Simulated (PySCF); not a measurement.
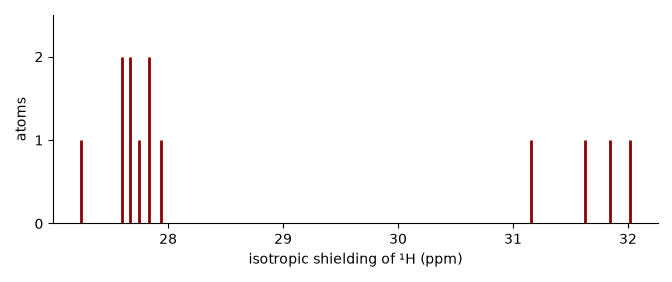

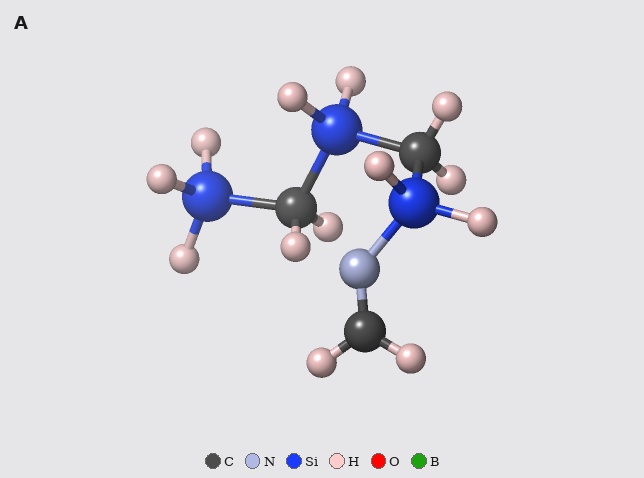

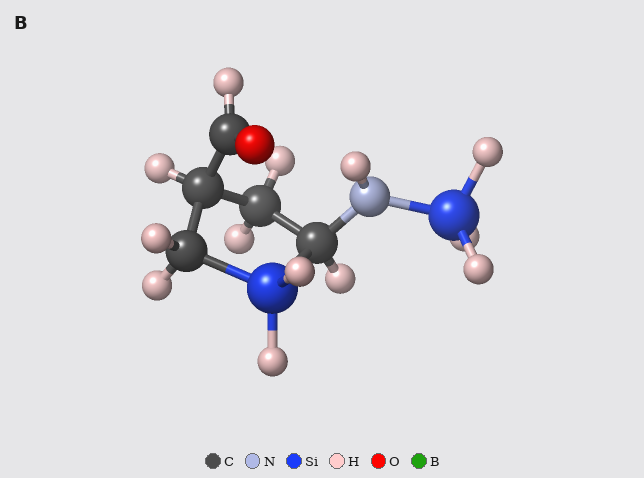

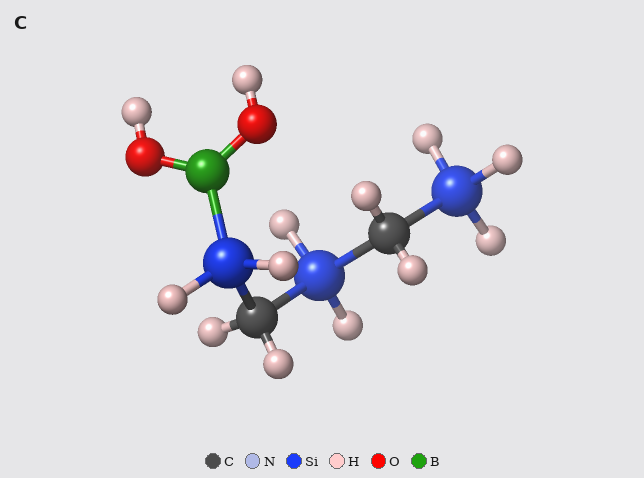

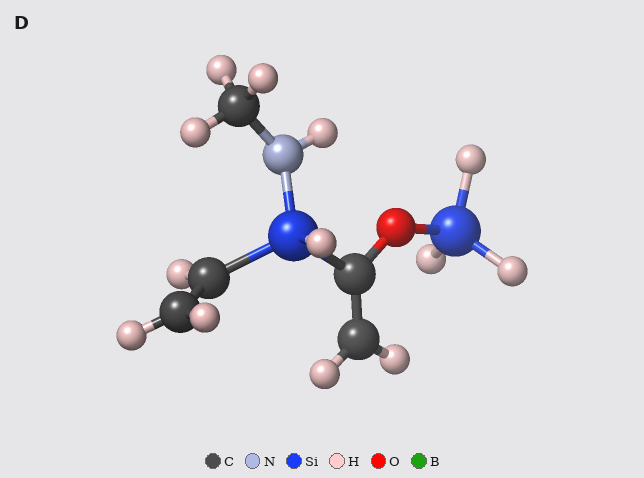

The sticks are computed shieldings of one of the molecules, for one fixed geometry (GFN2-xTB) with near-equal lines merged to their mean. Low shielding means a high chemical shift. Method: GIAO PBE0/pcSseg-1 NMR shielding, non-relativistic, gas phase (PySCF 2.14.0).

### Which molecule gives this pattern?

C, `OB(O)[SiH2]C[SiH2]C[SiH3]`. Its 13 H atoms give lines at 27.24, 27.60 (2 atoms), 27.67 (2 atoms), 27.75, 27.83 (2 atoms), 27.94, 31.16, 31.62, 31.85, 32.02 ppm.

The geometry is semi-empirical. Around B, Si such bond lengths and angles can be off by a tenth of an ångström or more and by several degrees, and values that hang on the shape move with them.

Timing: 4 timed runs behind this (PBE0/pcSseg-1 NMR shielding; inputs of 20 to 22 atoms) took 42 s to 1.7 min of wall time each, on one thread of Arm Neoverse N1 or Arm Neoverse V1. The hosts were shared with other jobs, which can slow a run.
